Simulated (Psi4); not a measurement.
**Run report: CH6OSn, single-point calculation**

- system: CH6OSn, SMILES C[O][SnH3]
- method: B3LYP/def2-TZVP, RKS, core potentials def2 (Psi4 1.11)

The geometry comes from this level: PBE0-D4/def2-TZVP.

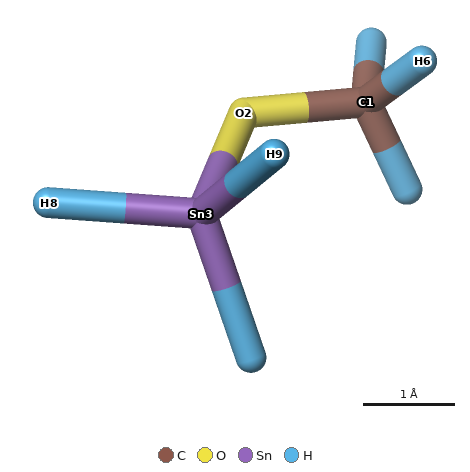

*The structure as given in the input (stick view, seen at a tilt; atoms are numbered from 1 in the order of the input). Sticks mark near contacts.*

Bond lengths as drawn: C–H 1.09 to 1.10 Å, C–O 1.40 Å, H–Sn 1.70 to 1.71 Å and O–Sn 1.97 Å.

Summary

```tsv
quantity	value
outcome	converged
total energy	−331.339581 hartree
basis functions	148
HOMO	−7.27 eV
LUMO	−0.63 eV
dipole moment	1.39 D
hardware	1 thread of INTEL XEON PLATINUM @ 2.30GHz (Emerald Rapids), 24 GiB of memory available, shared host
wall time	8.7 s
peak memory	0.94 GiB
```

The input (run.py)
```python
import psi4

psi4.set_memory(1600000000)
psi4.set_num_threads(1)
psi4.core.set_output_file('run.log', False)

mol = psi4.geometry("""
0 1
C     -0.533200     0.917600    -0.990200
O     -0.721100    -0.364900    -0.454600
Sn     0.487800    -0.993700     0.964600
H     -1.293900     1.085300    -1.758800
H      0.451500     1.037700    -1.465400
H     -0.642000     1.711200    -0.236400
H      2.074800    -0.974500     0.329600
H     -0.077200    -2.556000     1.316300
H      0.341900     0.090800     2.277900
symmetry c1
""")

psi4.set_options(dict(basis='def2-TZVP', scf_type='df', guess='sad'))

E = psi4.energy('b3lyp')
print(f'total energy {E:.8f} hartree = {E * 27.211386:.5f} eV')
```

Run as:
```bash
python run.py
```

Log
```
=> Loading Basis Set <=

    Name: DEF2-TZVP
    Role: ORBITAL
    Keyword: BASIS

    !!!  WARNING: ECP capability is in beta. Please check occupations closely.  !!!

         ---------------------------------------------------------
                                   SCF
                              RKS Reference
                        1 Threads,   1525 MiB Core
         ---------------------------------------------------------

  ==> Geometry <==

    Molecular point group: c1
    Full point group: C1

    Geometry (in Angstrom), charge = 0, multiplicity = 1:

       Center              X                  Y                   Z               Mass
    ------------   -----------------  -----------------  -----------------  -----------------
         C           -0.802244161071     1.655365201046    -1.620109306034    12.000000000000
         O           -0.990144161071     0.372865201046    -1.084509306034    15.994914619570
         SN           0.218755838929    -0.255934798954     0.334690693966   119.902201630000
         H           -1.562944161071     1.823065201046    -2.388709306034     1.007825032230
         H            0.182455838929     1.775465201046    -2.095309306034     1.007825032230
         H           -0.911044161071     2.448965201046    -0.866309306034     1.007825032230
         H            1.805755838929    -0.236734798954    -0.300309306034     1.007825032230
         H           -0.346244161071    -1.818234798954     0.686390693966     1.007825032230
         H            0.072855838929     0.828565201046     1.647990693966     1.007825032230

  Running in c1 symmetry.

  Rotational constants: A =      0.89757  B =      0.10517  C =      0.10041 [cm^-1]
  Rotational constants: A =  26908.59070  B =   3153.05767  C =   3010.30036 [MHz]
  Nuclear repulsion =  144.575339986786787

  Charge       = 0
  Multiplicity = 1
  Electrons    = 42
  Nalpha       = 21
  Nbeta        = 21

  ==> Algorithm <==

  SCF Algorithm Type is DF.
  DIIS enabled.
  MOM disabled.
  Fractional occupation disabled.
  Guess Type is SAD.
  Energy threshold   = 1.00e-06
  Density threshold  = 1.00e-06
  Integral threshold = 1.00e-12

  ==> Primary Basis <==

  Basis Set: DEF2-TZVP
    Blend: DEF2-TZVP
    Number of shells: 62
    Number of basis functions: 148
    Number of Cartesian functions: 167
    Spherical Harmonics?: true
    Max angular momentum: 3

  Core potential: DEF2-TZVP
    Number of shells: 4
    Number of ECP primitives: 18
    Number of ECP core electrons: 28
    Max angular momentum: 3

  ==> DFT Potential <==

   => LibXC <=

    Version 7.1.2

   => Composite Functional: B3LYP <=

    B3LYP Hyb-GGA Exchange-Correlation Functional

    Deriv               =              1
    GGA                 =           TRUE
    Meta                =          FALSE

    Exchange Hybrid     =           TRUE
    MP2 Hybrid          =          FALSE

   => Exchange Functionals <=

    0.0800   Slater exchange
    0.7200         Becke 88

   => Exact (HF) Exchange <=

    0.2000               HF

   => Correlation Functionals <=

    0.1900   Vosko, Wilk & Nusair (VWN5_RPA)
    0.8100   Lee, Yang & Parr

   => LibXC Density Thresholds  <==

    XC_HYB_GGA_XC_B3LYP:  1.00E-15

   => Molecular Quadrature <=

    Radial Scheme          =       TREUTLER
    Pruning Scheme         =           NONE
    Nuclear Scheme         =       TREUTLER

    Blocking Scheme        =         OCTREE
    BS radius alpha        =              1
    Pruning alpha          =              1
    Radial Points          =             75
    Spherical Points       =            302
    Total Points           =         195489
    Total Blocks           =           1508
    Max Points             =            256
    Max Functions          =            146
    Weights Tolerance      =       1.00E-15

   => Loading Basis Set <=

    Name: (DEF2-TZVP AUX)
    Role: JKFIT
    Keyword: DF_BASIS_SCF

  ==> Integral Setup <==

  DFHelper Memory: AOs need 0.084 GiB; user supplied 0.481 GiB.
  SCF_SUBTYPE=INCORE selected. In-core MEM_DF algorithm will be used.
  Using in-core AOs.

  ==> MemDFJK: Density-Fitted J/K Matrices <==

    J tasked:                   Yes
    K tasked:                   Yes
    wK tasked:                   No
    Memory [MiB]:               492
    Algorithm:                 Core
    Schwarz Cutoff:           1E-12
    Mask sparsity (%):       1.2509
    Fitting Condition:        1E-10

   => Auxiliary Basis Set <=

  Basis Set: (DEF2-TZVP AUX)
    Blend: DEF2-UNIVERSAL-JKFIT
    Number of shells: 132
    Number of basis functions: 478
    Number of Cartesian functions: 611
    Spherical Harmonics?: true
    Max angular momentum: 5

  Cached 100.0% of DFT collocation blocks in 0.637 [GiB].

  Minimum eigenvalue in the overlap matrix is 1.4836426235E-03.
  Reciprocal condition number of the overlap matrix is 2.0664618576E-04.
    Using symmetric orthogonalization.

  ==> Pre-Iterations <==

  SCF Guess: Superposition of Atomic Densities via on-the-fly atomic UHF (no occupation information).

 WARNING: Atomic UHF is not converging! Try casting from a smaller basis or call Rob at CCMST.
   -------------------------
    Irrep   Nso     Nmo
   -------------------------
     A        148     148
   -------------------------
    Total     148     148
   -------------------------

  ==> Iterations <==

                           Total Energy        Delta E     RMS |[F,P]|

   @DF-RKS iter SAD:  -329.79694789923485   -3.29797e+02   0.00000e+00
   @DF-RKS iter   1:  -330.92970194917427   -1.13275e+00   6.48401e-03 DIIS/ADIIS
   @DF-RKS iter   2:  -329.84775131025305    1.08195e+00   1.23154e-02 DIIS/ADIIS
   @DF-RKS iter   3:  -331.28004813136829   -1.43230e+00   2.71502e-03 DIIS/ADIIS
   @DF-RKS iter   4:  -331.33577512016331   -5.57270e-02   7.31021e-04 DIIS/ADIIS
   @DF-RKS iter   5:  -331.33916900252706   -3.39388e-03   1.98962e-04 DIIS/ADIIS
   @DF-RKS iter   6:  -331.33955075758303   -3.81755e-04   5.98119e-05 DIIS
   @DF-RKS iter   7:  -331.33957985637898   -2.90988e-05   1.20663e-05 DIIS
   @DF-RKS iter   8:  -331.33958110432275   -1.24794e-06   2.11906e-06 DIIS
   @DF-RKS iter   9:  -331.33958113623061   -3.19079e-08   3.73837e-07 DIIS
  Energy and wave function converged.

  ==> Post-Iterations <==

   Electrons on quadrature grid:
      Ntotal   =   41.9999927917 ; deviation = -7.208e-06

    Orbital Energies [Eh]
    ---------------------

    Doubly Occupied:

       1A    -19.107213     2A    -10.208763     3A     -5.107506
       4A     -3.448948     5A     -3.447555     6A     -3.447300
       7A     -1.051707     8A     -1.033049     9A     -1.032643
      10A     -1.028673    11A     -1.028603    12A     -0.963363
      13A     -0.662963    14A     -0.530352    15A     -0.439602
      16A     -0.437457    17A     -0.420768    18A     -0.339939
      19A     -0.337902    20A     -0.289485    21A     -0.267017

    Virtual:

      22A     -0.023250    23A      0.000382    24A      0.032338
      25A      0.035113    26A      0.068525    27A      0.081581
      28A      0.089945    29A      0.103629    30A      0.118358
      31A      0.124907    32A      0.149750    33A      0.183860
      34A      0.204257    35A      0.229761    36A      0.233736
      37A      0.278958    38A      0.298681    39A      0.299632
      40A      0.344025    41A      0.347209    42A      0.371385
      43A      0.407650    44A      0.413378    45A      0.428671
      46A      0.452089    47A      0.461242    48A      0.522912
      49A      0.581637    50A      0.597090    51A      0.628058
      52A      0.628708    53A      0.654645    54A      0.658145
      55A      0.726452    56A      0.733012    57A      0.748126
      58A      0.781319    59A      0.795866    60A      0.870862
      61A      0.899652    62A      0.928273    63A      0.949328
      64A      0.994301    65A      1.016694    66A      1.042283
      67A      1.085736    68A      1.089201    69A      1.111764
      70A      1.161708    71A      1.181909    72A      1.204092
      73A      1.450626    74A      1.459560    75A      1.529945
      76A      1.544818    77A      1.588531    78A      1.628728
      79A      1.635968    80A      1.643161    81A      1.673554
      82A      1.722418    83A      1.736003    84A      1.760517
      85A      1.766979    86A      1.786620    87A      1.880326
      88A      2.003418    89A      2.021010    90A      2.051535
      91A      2.059689    92A      2.138657    93A      2.182123
      94A      2.193343    95A      2.217648    96A      2.264560
      97A      2.268936    98A      2.339576    99A      2.349646
     100A      2.383493   101A      2.396550   102A      2.416458
     103A      2.436466   104A      2.464507   105A      2.496564
     106A      2.545551   107A      2.566021   108A      2.638747
     109A      2.683791   110A      2.739385   111A      2.767858
     112A      2.805957   113A      2.885423   114A      2.920585
     115A      3.046798   116A      3.071582   117A      3.191245
     118A      3.239524   119A      3.297347   120A      3.411451
     121A      3.426759   122A      3.524574   123A      3.559920
     124A      3.618672   125A      3.679177   126A      4.140041
     127A      4.215330   128A      4.327879   129A      4.479880
     130A      5.186570   131A      5.199304   132A      5.351075
     133A      5.423556   134A      5.763606   135A      5.836900
     136A      5.942746   137A      6.471452   138A      6.547781
     139A      6.730562   140A      6.949096   141A      7.012727
     142A     22.315487   143A     36.434777   144A     36.873571
     145A     36.894611   146A     36.989331   147A     43.664780
     148A    112.891948

    Final Occupation by Irrep:
              A
    DOCC [    21 ]
    NA   [    21 ]
    NB   [    21 ]

  @DF-RKS Final Energy:  -331.33958113623061

   => Energetics <=

    Nuclear Repulsion Energy =            144.5753399867867870
    One-Electron Energy =                -822.7489785404374061
    Two-Electron Energy =                 374.7172703091440553
    DFT Exchange-Correlation Energy =     -27.8832128917240745
    Empirical Dispersion Energy =           0.0000000000000000
    VV10 Nonlocal Energy =                  0.0000000000000000
    Total Energy =                       -331.3395811362306063

Computation Completed

Properties will be evaluated at   0.000000,   0.000000,   0.000000 [a0]

Properties computed using the SCF density matrix

 Multipole Moments:

 ------------------------------------------------------------------------------------
     Multipole            Electronic (a.u.)      Nuclear  (a.u.)        Total (a.u.)
 ------------------------------------------------------------------------------------

 L = 1.  Multiply by 2.5417464519 to convert [e a0] to [Debye]
 Dipole X            :         16.8351733          -16.4050050            0.4301684
 Dipole Y            :        -22.7448300           22.8763412            0.1315112
 Dipole Z            :         27.4275503          -27.1171747            0.3103756
 Magnitude           :                                                    0.5465099

 ------------------------------------------------------------------------------------

	total time  =          8 seconds =       0.13 minutes
```

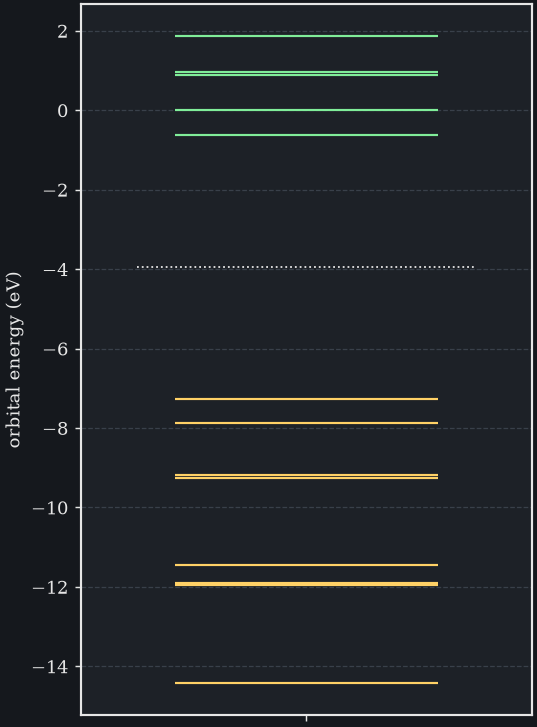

*Orbital energies near the frontier; the dotted line parts filled from empty levels, and levels within 0.02 eV of each other stand side by side.*

Highest filled −7.27 eV, lowest empty −0.63 eV, 6.64 eV apart.
